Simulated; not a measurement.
# Convergence of a linear-scaling basis for fluorite-type CaF2, an end member of the CaF2–CdF2 series (96 atoms)

Wanted: errors and times of a linear-scaling basis for fluorite-type CaF2, an end member of the CaF2–CdF2 series (96 atoms). A setting counts as converged where the r.m.s. difference of forces stays under 1 % of the r.m.s. force.

Main program and level: unnamed code; Kohn-Sham DFT, PBE, PAW (set soft_2), plane waves.

## Step 1: The structure

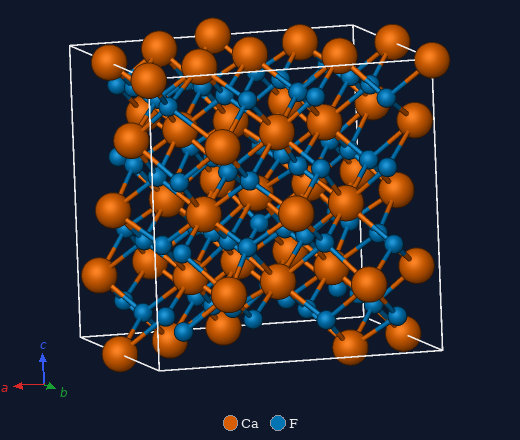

The starting structure, seen from a free direction (calcium orange, fluorine blue). Some periodic images of atoms are drawn too.

The cell holds 96 atoms: 32 Ca and 64 F. Its edges and angles: a = 10.926 Å, b = 10.926 Å, c = 10.926 Å, α = 90.0°, β = 90.0°, γ = 90.0°. It derives from CaF2 (fluorite-type), repeated 2×2×2. Fluorite-type CaF2, 2 x 2 x 2 conventional cells, 0 of 32 Ca sites given to Cd at random (x = 0.000), lattice by Vegard's rule (a = 5.463 Å); every coordinate displaced by a Gaussian of 0.09 Å.

What the set-up can't give: Sampling is at Γ alone, for a cell whose shortest periodic width is 11 Å.

## Step 2: Plane-wave single point

This run is the reference for what follows, at a cutoff of 420 eV.

input.yaml

```yaml
crystal:
  lattice:
    - [10.926, 0.0, 0.0]
    - [0.0, 10.926, 0.0]
    - [0.0, 0.0, 10.926]
  atoms:
    - { symbol: Ca, position: [0.99784, 0.9958, 0.99436] }
    - { symbol: F, position: [0.12149, 0.12206, 0.12149] }
    - { symbol: F, position: [0.36892, 0.37627, 0.37206] }
    - { symbol: Ca, position: [0.99109, 0.24037, 0.23881] }
    - { symbol: F, position: [0.14013, 0.37773, 0.38027] }
    - { symbol: F, position: [0.36478, 0.1243, 0.14662] }
    - { symbol: Ca, position: [0.25046, 0.00269, 0.24397] }
    - { symbol: F, position: [0.39035, 0.1281, 0.36252] }
    - { symbol: F, position: [0.12034, 0.38615, 0.12989] }
    - { symbol: Ca, position: [0.25597, 0.24727, 0.98747] }
    - { symbol: F, position: [0.3677, 0.36035, 0.1277] }
    - { symbol: F, position: [0.11486, 0.11494, 0.3795] }
    - { symbol: Ca, position: [0.00576, 0.01052, 0.50083] }
    - { symbol: F, position: [0.13183, 0.12789, 0.62748] }
    - { symbol: F, position: [0.36189, 0.36524, 0.88156] }
    - { symbol: Ca, position: [0.00686, 0.24085, 0.76355] }
    - { symbol: F, position: [0.11578, 0.36653, 0.87479] }
    - { symbol: F, position: [0.37138, 0.11479, 0.62486] }
    - { symbol: Ca, position: [0.2495, 0.01199, 0.75573] }
    - { symbol: F, position: [0.37974, 0.11988, 0.8797] }
    - { symbol: F, position: [0.13226, 0.37534, 0.62428] }
    - { symbol: Ca, position: [0.2437, 0.25464, 0.50401] }
    - { symbol: F, position: [0.36793, 0.37832, 0.62572] }
    - { symbol: F, position: [0.12784, 0.11576, 0.88737] }
    - { symbol: Ca, position: [0.99983, 0.50107, 0.99978] }
    - { symbol: F, position: [0.13423, 0.62655, 0.12433] }
    - { symbol: F, position: [0.36604, 0.87568, 0.38022] }
    - { symbol: Ca, position: [0.00968, 0.74154, 0.26105] }
    - { symbol: F, position: [0.12277, 0.87318, 0.35776] }
    - { symbol: F, position: [0.36551, 0.61172, 0.12315] }
    - { symbol: Ca, position: [0.24471, 0.50499, 0.24595] }
    - { symbol: F, position: [0.36756, 0.62877, 0.37719] }
    - { symbol: F, position: [0.12423, 0.88926, 0.11382] }
    - { symbol: Ca, position: [0.25767, 0.75694, 0.99985] }
    - { symbol: F, position: [0.36847, 0.86659, 0.11475] }
    - { symbol: F, position: [0.11492, 0.64782, 0.36898] }
    - { symbol: Ca, position: [0.00282, 0.49257, 0.4913] }
    - { symbol: F, position: [0.13205, 0.62357, 0.61967] }
    - { symbol: F, position: [0.37562, 0.8596, 0.88014] }
    - { symbol: Ca, position: [0.99788, 0.74325, 0.75951] }
    - { symbol: F, position: [0.13078, 0.87736, 0.86099] }
    - { symbol: F, position: [0.38576, 0.63714, 0.61784] }
    - { symbol: Ca, position: [0.24977, 0.50074, 0.742] }
    - { symbol: F, position: [0.37553, 0.63606, 0.87021] }
    - { symbol: F, position: [0.13785, 0.88334, 0.62396] }
    - { symbol: Ca, position: [0.25375, 0.7557, 0.49464] }
    - { symbol: F, position: [0.3723, 0.88183, 0.63617] }
    - { symbol: F, position: [0.11473, 0.6131, 0.87494] }
    - { symbol: Ca, position: [0.49672, 0.00656, 0.99869] }
    - { symbol: F, position: [0.62039, 0.12588, 0.12757] }
    - { symbol: F, position: [0.87143, 0.39776, 0.36872] }
    - { symbol: Ca, position: [0.49964, 0.24063, 0.25278] }
    - { symbol: F, position: [0.62091, 0.36887, 0.37544] }
    - { symbol: F, position: [0.87635, 0.12553, 0.13093] }
    - { symbol: Ca, position: [0.74391, 0.99809, 0.24215] }
    - { symbol: F, position: [0.86032, 0.12216, 0.37714] }
    - { symbol: F, position: [0.63176, 0.37305, 0.12572] }
    - { symbol: Ca, position: [0.74971, 0.2366, 0.99846] }
    - { symbol: F, position: [0.87485, 0.36184, 0.1167] }
    - { symbol: F, position: [0.61243, 0.12314, 0.36816] }
    - { symbol: Ca, position: [0.49619, 0.99812, 0.50348] }
    - { symbol: F, position: [0.61604, 0.1035, 0.63732] }
    - { symbol: F, position: [0.87809, 0.36124, 0.89006] }
    - { symbol: Ca, position: [0.5077, 0.23961, 0.73423] }
    - { symbol: F, position: [0.63754, 0.36724, 0.87616] }
    - { symbol: F, position: [0.87734, 0.12511, 0.62402] }
    - { symbol: Ca, position: [0.74703, 0.99732, 0.74835] }
    - { symbol: F, position: [0.87416, 0.13198, 0.87111] }
    - { symbol: F, position: [0.61051, 0.36498, 0.63053] }
    - { symbol: Ca, position: [0.74848, 0.26018, 0.48455] }
    - { symbol: F, position: [0.88708, 0.35935, 0.62495] }
    - { symbol: F, position: [0.62557, 0.12226, 0.86561] }
    - { symbol: Ca, position: [0.50322, 0.50059, 0.99209] }
    - { symbol: F, position: [0.62596, 0.60884, 0.14376] }
    - { symbol: F, position: [0.86594, 0.86143, 0.37674] }
    - { symbol: Ca, position: [0.50157, 0.74964, 0.24241] }
    - { symbol: F, position: [0.64155, 0.88358, 0.38451] }
    - { symbol: F, position: [0.86695, 0.62234, 0.13261] }
    [... 12 atom lines left out ...]
    - { symbol: Ca, position: [0.7594, 0.50497, 0.75303] }
    - { symbol: F, position: [0.86936, 0.62682, 0.88031] }
    - { symbol: F, position: [0.62566, 0.88553, 0.61254] }
    - { symbol: Ca, position: [0.75454, 0.75079, 0.49067] }
    - { symbol: F, position: [0.87039, 0.87526, 0.6224] }
    - { symbol: F, position: [0.62958, 0.61927, 0.87473] }
kpoints:
  mp_grid: { grid: [1, 1, 1] }
hamiltonian:
  xc: pbe
scf:
  occupations: { method: fermi_dirac, width: 0.025 }
output:
  forces: true
  stress: true
  populations: true
  dos:
    method: { smearing: { sigma: 0.08 } }
    de: 0.1
    projected: { site_lists: { Ca: [Ca], F: [F] } }
  eigenvalues: true
  bader: true
  write_density: true
  write_potential: true
  volumetric_format: npy
```

Launch:

```
dft run input.yaml --threads 8 --pin off --max-ram 15872MiB --backend cpu --events-out ev --progress --plain --runs-dir out
```

Numbers of over 12 decimals in the logs are rounded to 6 here.

The log of the run:

```text
Engine: dft, x86_64-unknown-linux-gnu
Pseudopotentials: kind: paw
Pseudopotential: Ca, paw, valence charge 10, recommended cutoff 420 eV (normal), Ca.paw
Pseudopotential: F, paw, valence charge 7, recommended cutoff 420 eV (normal), F.paw
[... 5 lines on functional and potentials left out ...]
Crystal: 96 atoms, lattice volume = 1304.318 Å³
Basis set: ecut = 420 eV, 25533 PW (Γ), exchange–correlation on 150×150×150 points (8 copies of the dense FFT grid, shifted against one another)
Bands: 480, of which v1, the nominal top of the filled ones, is band 384 counted from 1 (383 counted from 0)
Symmetry: 1 space group operations
Space group: P1 (ITA 1), of the structure as read, at distance tolerance 1.1e-4 Å
k-points: 1
[... 5 lines on functional and potentials left out ...]
Initial density: superposition of atomic densities (neutral atoms: chi_scale 0, normalization atom), corrected by the library's trained network
Initial wavefunctions: pseudopotential atomic-orbital guess
Functional: x = pbe(κ = 0.804, μ = 0.219515), c = pbe(β = 0.066725)
SCF iter   1: F=—  HF=-110066.087738 eV  |F-HF|=—  |Δ(HF+E_count)|=         —  Δρ=9.47e-4  dr2=1.07e-2  ethr=1.77e-3  ⟨swp⟩=7.0  Hψ=2060  notcnv=0  defer=78
preconditioner: auto → Resta (q_TF=auto, 2.498 Å⁻¹)  ε∞=3.3  [insulator: Δε(μ)=6.279 eV  Ē_g=18.059 eV  σ=0.025 eV  W_gap=1.00  n_scr=340 (ndim 8)  ℏωp=27.3 eV  f_vac=0.118  D(μ)=0.00/eV (n_scr^D=0)  ε∞_Penn≈3.3]
SCF iter   2: F=—  HF=-110066.104795 eV  |F-HF|=—  |Δ(HF+E_count)|=   1.71e-2  Δρ=5.21e-4  dr2=3.49e-3  ethr=1.40e-6  ⟨swp⟩=2.0  Hψ=942  notcnv=0  defer=87
SCF iter   3: F=—  HF=-110066.106451 eV  |F-HF|=—  |Δ(HF+E_count)|=   1.66e-3  Δρ=2.11e-4  dr2=1.10e-3  ethr=4.54e-7  ⟨swp⟩=2.0  Hψ=718  notcnv=0  defer=87
SCF iter   4: F=—  HF=-110066.107266 eV  |F-HF|=—  |Δ(HF+E_count)|=   8.15e-4  Δρ=8.46e-5  dr2=1.80e-4  ethr=1.43e-7  ⟨swp⟩=2.0  Hψ=583  notcnv=0  defer=87
SCF iter   5: F=—  HF=-110066.107307 eV  |F-HF|=—  |Δ(HF+E_count)|=   4.07e-5  Δρ=4.26e-5  dr2=2.13e-5  ethr=2.35e-8  ⟨swp⟩=2.0  Hψ=680  notcnv=0  defer=87
SCF iter   6: F=—  HF=-110066.103637 eV  |F-HF|=—  |Δ(HF+E_count)|=   3.67e-3  Δρ=1.78e-5  dr2=2.75e-6  ethr=2.77e-9  ⟨swp⟩=2.0  Hψ=744  notcnv=0  defer=87
SCF iter   7: F=—  HF=-110066.103640 eV  |F-HF|=—  |Δ(HF+E_count)|=   2.84e-6  Δρ=9.72e-6  dr2=7.30e-7  ethr=3.59e-10  ⟨swp⟩=2.0  Hψ=743  notcnv=0  defer=87
SCF iter   8: F=-110066.103640 eV  HF=-110066.103640 eV  |F-HF|=9.78e-9  |Δ(HF+E_count)|=   1.15e-8  Δρ=3.30e-6  dr2=9.83e-8  ethr=1.30e-11  ⟨swp⟩=18.0  Hψ=4359  notcnv=0
SCF 1 converged in 8 iterations: F = -110066.103640 eV  dr2 = 9.83e-8
  greatest PAW one-centre occupation: 0.996 electrons in one spin orbital (limit 2), on the Ca atom at site 93 (counted from 0), in its partial waves of l = 0
SCF converged after 8 iterations
Free energy (F): -110066.103640 eV
Harris-Foulkes:  -110066.103640 eV  (|F-HF|=9.78e-9)
Internal energy: -110066.103640 eV  (E = F + TS)
E sigma→0 (E₀):  -110066.103640 eV
Fermi energy:    7.230030 eV
--- Per-component energies (eV) ---
  E_band       = -5960.662269
  E_kinetic    = 22237.892834
  E_local      = -58019.421140  (includes V_loc(G=0)·N_el)
  E_nonlocal   = 6730.270592
  E_hartree    = 20759.400892
  E_xc         = -9575.353232
  E_vxc        = -12123.731467  (∫ρ·V_xc dr)
  E_paw        = -40311.178995  (= ΣΔE_a)
  E_vpaw       = -6304.629457  (= ΣTr[D̂ρ^β])
  E_aug_tail   = 0.132457  (compensation charges beyond the density's cutoff)
  E_ewald      = -51887.847048
  E_smearing   = -0.000000  (= −TS)
  E_closure    = -0.000000  (closes the sum)
  Σ components = -110066.103640   (vs F -110066.103640, Δ=0.00e0)
--- Forces (eV/Å), atoms counted from 1 ---
  atom   1  Ca     0.15024953    -0.17314728     0.51325028
  atom   2  F     -0.05781954     0.56777276     0.21763452
  atom   3  F      0.55139478    -0.00339173     0.53305079
  atom   4  Ca     0.84966636     0.78542648     0.40746763
  atom   5  F     -1.06092459     0.01540158    -0.18994283
  atom   6  F      0.67398237    -0.14010865    -2.06007982
  atom   7  Ca    -0.81869976    -0.50639802     0.67505240
  atom   8  F     -1.56698133    -0.74574503     1.72274674
  atom   9  F     -0.20294408    -0.51790542    -0.15607455
  atom  10  Ca    -0.96917400    -0.00624533     2.01681424
  atom  11  F      0.34729437     0.43042639    -0.38567016
  atom  12  F      0.69945468     1.01583030    -0.59214414
  atom  13  Ca    -1.00090937    -1.46748655     0.45067859
  atom  14  F     -0.29195033     0.22432347     0.29692151
[...]
atom  95  F      0.48569927    -0.03633443     0.64794729
  atom  96  F     -0.36643996     0.24779842     0.02100591
  max |Σ_I F_I| component: 1.01e-4 eV/Å
--- Stress (GPa, compression-positive) ---
        4.903692       0.256878      -0.182254
        0.256878       4.845073      -0.628695
       -0.182254      -0.628695       4.621359
  P = ⅓ Tr σ = 4.7900 GPa (47.900 kbar)
--- Band table (eV) ---
  k-point 0: bands = ["-33.4401", "-33.3784", "-33.3197", "-33.2127", [... 464 levels ...], "13.2299", "13.2429", "13.2460", "13.2543", "13.2805", "13.2857", "13.2916", "13.3170", "13.3418", "13.3572", "13.3850", "13.4080"]
--- Löwdin populations: 96 sites ---
  site symbol       q [e]
     0     Ca      8.2566
     1      F      7.7670
     2      F      7.7672
[...]
95      F      7.7675
  spilling = 0.008792 (of n_electrons = 768.000000)
--- Bader charges: 96 sites ---
  site symbol  charge [e]  shift [e]
     0     Ca      1.6504     0.0006
     1      F     -0.8285     0.0002
     2      F     -0.8335     0.0002
[...]
95      F     -0.8308     0.0003
  estimated error of the sums over rays = 4.1e-4 e
```

It took 69 s on 8 threads of Intel Xeon Platinum 8488C (Sapphire Rapids), shared host; peak memory 2 GiB.

The column dr2 measures how far the density is from self-consistency, as an energy; F and HF (Harris–Foulkes) agree once it is small.

The run gave:

| Quantity | Value |
| --- | --- |
| free energy | -110066.1036 eV |
| free energy per atom | -1146.5219 eV/atom |
| SCF cycles | 8 |
| pressure | 4.79 GPa |
| r.m.s. force component | 0.7614 eV/Å |
| longest force | 3.938 eV/Å |
| Fermi energy | 7.23 eV |
| gap (highest filled to lowest empty level) | 6.343 eV |
| spilling of the projection | 0.008792 |

The r.m.s. force component of 0.76 eV/Å and the pressure of 4.8 GPa set the scale for the differences below.

## Step 3: Support functions low

With localised support functions most steps grow linearly with size, though the diagonalisation grows faster unless the density matrix is cut; this run measures error and cost at this size.

This step: Kohn-Sham DFT, PBE, PAW (set soft_2), localised support functions (low).

input.yaml, the sections that differ from step 2:

```yaml
scf:
  occupations: { method: fermi_dirac, width: 0.025 }
  eigensolver: { kind: { support_functions: { accuracy: low } } }
  max_iter: 150
output:
  forces: true
  eigenvalues: true
# crystal, kpoints, hamiltonian: as in step 2
```

The log of the run:

```text
Warning: scf.eigensolver.kind.support_functions: disabling space-group detection — the functions' gradient is summed over unrotated k-points, so no spatial operation reduces the k-mesh or symmetrises the density; time reversal is kept, so that k and −k are solved as one point where they differ and the mesh holds both, and exact exchange and, on two spinor components, a DFT+U term hold to it where the run has them: [...]
settings of this run that can trade accuracy for cost: scf.eigensolver.kind.support_functions; scf.eigensolver.kind.support_functions.accuracy: low [...]
[...]
Crystal: 96 atoms, lattice volume = 1304.318 Å³
Basis set: ecut = 420 eV, 25533 PW (Γ), exchange–correlation on 180×180×180 points (8 copies of the dense FFT grid, shifted against one another)
Bands: 461, of which v1, the nominal top of the filled ones, is band 384 counted from 1 (383 counted from 0)
Symmetry: 1 space group operations
k-points: 1
[...]
SCF iter   1: F=—  HF=-110047.241066 eV  |F-HF|=—  |Δ(HF+E_count)|=         —  Δρ=7.46e-2  dr2=9.51e1  ethr=1.00e-1
[...]
SCF iter  10: F=—  HF=-110066.556224 eV  |F-HF|=—  |Δ(HF+E_count)|=   6.07e-3  Δρ=4.97e-5  dr2=2.32e-5  ethr=6.14e-9  κ⁻¹=8.5e-7(r=7)
SCF iter  11: F=-110066.560599 eV  HF=-110066.560597 eV  |F-HF|=1.69e-6  |Δ(HF+E_count)|=   4.37e-3  Δρ=1.63e-5  dr2=3.62e-6  ethr=3.01e-9
SCF 1 converged in 11 iterations: F = -110066.598361 eV  dr2 = 3.62e-6
[...]
SCF converged after 11 iterations
Stability not checked: this state was not tested for a lower state beside it, because the mixer in use, unlike msr1, does not test its closes by its own steps (another_mixer; see scf.mixing.algorithm and scf.lower_state_search)
Free energy (F): -110066.598361 eV
[...]
Internal energy: -110066.598361 eV  (E = F + TS)
E sigma→0 (E₀):  -110066.598361 eV
Fermi energy:    7.229811 eV
[...]
Σ components = -110066.598361   (vs F -110066.598361, Δ=0.00e0)
--- Forces (eV/Å), atoms counted from 1 ---
  atom   1  Ca     0.15073516    -0.17333416     0.51359289
  atom   2  F     -0.05787210     0.56751601     0.21805468
  atom   3  F      0.55223819    -0.00367038     0.53279084
  atom   4  Ca     0.84999070     0.78536794     0.40652583
[...]
atom  96  F     -0.36649709     0.24685150     0.02112533
  max |Σ_I F_I| component: 2.17e-3 eV/Å
--- Band table (eV) ---
[...]
```

The job ended after 53 s (8 threads; peak memory 5.3 GiB; 6.7 min of CPU time).

The program notes that the band table was not solved further than the SCF left it and it switched symmetry off.

Keys that differ from the reference: support_functions.accuracy = "low" and scf.max_iter = 150.

Forces differ from the reference by 0.52 meV/Å r.m.s., 0.069 % of their size, well within a tolerance of 1 %; the energy by -5.2 meV/atom.

## Step 4: Support functions medium

The cell is solved in localised support functions. Besides, the program derives a nominal cutoff of 631 eV for this run, against the reference's 420.

This step: Kohn-Sham DFT, PBE, PAW (set soft_2), localised support functions (medium).

input.yaml, the sections that differ from step 3:

```yaml
scf:
  occupations: { method: fermi_dirac, width: 0.025 }
  eigensolver: { kind: { support_functions: { accuracy: medium } } }
  max_iter: 150
# crystal, kpoints, hamiltonian, output: as in step 3
```

The log of the run:

```text
[...]
Warning: basis.ecutwfc = 631 eV, auto-derived: no grid that the accuracy of the support functions lays serves the files at the lower one that their records recommend; a deck with other species or settings can derive another value
[...]
Crystal: 96 atoms, lattice volume = 1304.318 Å³
Basis set: ecut = 631 eV, 46897 PW (Γ), exchange–correlation on 180×180×180 points (8 copies of the dense FFT grid, shifted against one another)
Bands: 461, of which v1, the nominal top of the filled ones, is band 384 counted from 1 (383 counted from 0)
Symmetry: 1 space group operations
k-points: 1
[...]
SCF iter   1: F=—  HF=-110047.255424 eV  |F-HF|=—  |Δ(HF+E_count)|=         —  Δρ=7.46e-2  dr2=9.51e1  ethr=1.00e-1
[...]
SCF iter  11: F=—  HF=-110066.560790 eV  |F-HF|=—  |Δ(HF+E_count)|=   4.37e-3  Δρ=1.63e-5  dr2=3.62e-6  ethr=3.01e-9  κ⁻¹=1.3e-6(r=7)
SCF iter  12: F=-110066.564153 eV  HF=-110066.564153 eV  |F-HF|=1.18e-7  |Δ(HF+E_count)|=   3.36e-3  Δρ=9.40e-6  dr2=7.93e-7  ethr=4.71e-10
SCF 1 converged in 12 iterations: F = -110066.598471 eV  dr2 = 7.93e-7
[...]
SCF converged after 12 iterations
[...]
Free energy (F): -110066.598471 eV
[...]
Internal energy: -110066.598471 eV  (E = F + TS)
E sigma→0 (E₀):  -110066.598471 eV
Fermi energy:    7.230022 eV
[...]
Σ components = -110066.598471   (vs F -110066.598471, Δ=0.00e0)
--- Forces (eV/Å), atoms counted from 1 ---
  atom   1  Ca     0.15063553    -0.17351717     0.51360523
  atom   2  F     -0.05784329     0.56754593     0.21808624
  atom   3  F      0.55224531    -0.00361330     0.53282748
  atom   4  Ca     0.84999315     0.78525363     0.40664925
[...]
atom  96  F     -0.36648991     0.24688324     0.02106619
  max |Σ_I F_I| component: 2.77e-3 eV/Å
--- Band table (eV) ---
[...]
```

Wall time 72 s (8 threads); peak memory 5.4 GiB; 9.1 min of CPU time.

Keys that differ from the reference: support_functions.accuracy = "medium" and scf.max_iter = 150.

Forces differ from the reference by 0.51 meV/Å r.m.s., 0.067 % of their size, well within a tolerance of 1 %; the energy by -5.2 meV/atom.

## Step 5: Support functions medium, radius 2.95 Å

The radius confines each support function; a larger one gives more freedom and more work per atom.

input.yaml, the sections that differ from step 4:

```yaml
scf:
  occupations: { method: fermi_dirac, width: 0.025 }
  eigensolver: { kind: { support_functions: { accuracy: medium, radius: 2.95 } } }
  max_iter: 150
# crystal, kpoints, hamiltonian, output: as in step 4
```

The log of the run:

```text
Warning: scf.eigensolver.kind.support_functions: disabling space-group detection — the functions' gradient is summed over unrotated k-points, so no spatial operation reduces the k-mesh or symmetrises the density; time reversal is kept, so that k and −k are solved as one point where they differ and the mesh holds both, and exact exchange and, on two spinor components, a DFT+U term hold to it where the run has them: [...]
Warning: basis.ecutwfc = 631 eV, auto-derived: no grid that the accuracy of the support functions lays serves the files at the lower one that their records recommend; a deck with other species or settings can derive another value
settings of this run that can trade accuracy for cost: scf.eigensolver.kind.support_functions [...]
Engine: dft, x86_64-unknown-linux-gnu
Pseudopotentials: kind: paw
Pseudopotential: Ca, paw, valence charge 10, recommended cutoff 420 eV (normal), Ca.paw
Pseudopotential: F, paw, valence charge 7, recommended cutoff 420 eV (normal), F.paw
[... 5 lines on functional and potentials left out ...]
Error: SCF: the radius of support functions is under 3.50 Å, the least for these sites at the functions' level (scf.eigensolver.kind.support_functions.accuracy). Use scf.eigensolver.kind: auto, or type scf.eigensolver.kind.support_functions.radius at least as long, [...]
```

Elapsed: 2.2 s, on 8 threads; peak memory 0.37 GiB.

The program refuses radii under 3.50 Å for these atoms at this level.

(Part 1 of 2 ends here.)

[Logs are printed without paths, hosts, clocks, repeated set-up lines and the standing remarks that a program may print on its own settings, such as how far it seeks lower states.]

[Hosts, paths, dates, database ids (printed as entryN), source tags and the programs' standing remarks are cut or masked in the printed files.]
